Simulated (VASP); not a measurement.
# Bands of 2 units of ZrO₂ (111) on Pb(111) along high-symmetry lines

2 units of ZrO₂ (111) on Pb(111). The plot shows bands computed with PBE in VASP (a plane-wave cutoff of 400 eV and 12 × 12 × 1 k-points). Dots are the computed points. Zero is the Fermi level.

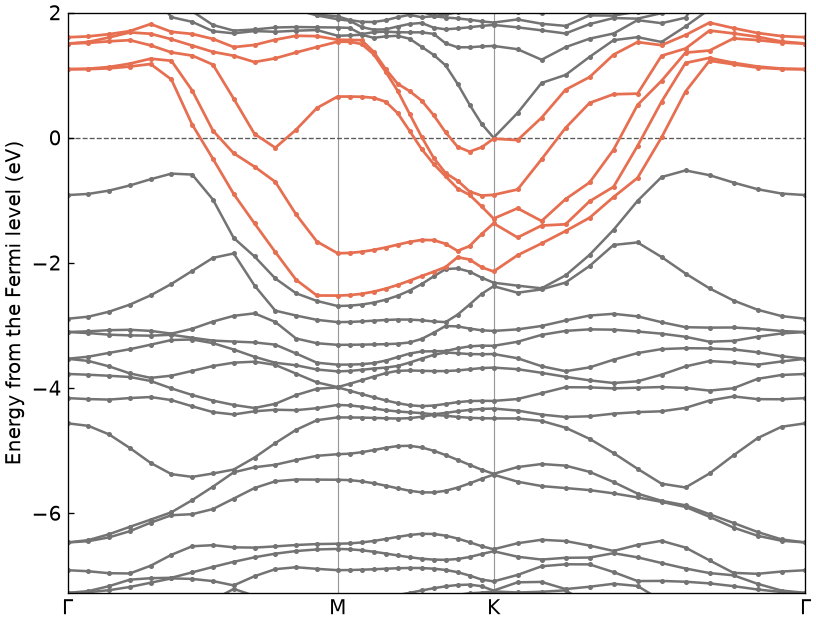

There is no gap: five bands pass through the Fermi level on the path. The lowest of them runs from −2.52 eV at M to 1.23 eV between Γ and K (about 31 % of the way from Γ). Another, higher up, runs from −1.85 eV at M to 1.28 eV between Γ and K (about 31 % of the way from Γ). Spin–orbit coupling is left out.

Cost of the run (VASP, SCF, bands and DOS, PBE+D3(BJ), ZrPb2O2, 10 atoms, k-mesh 12×12×1, cutoff 400 eV): 2.9 min of wall time on 4 MPI ranks of Intel Xeon 6975P-C (Granite Rapids), shared host.
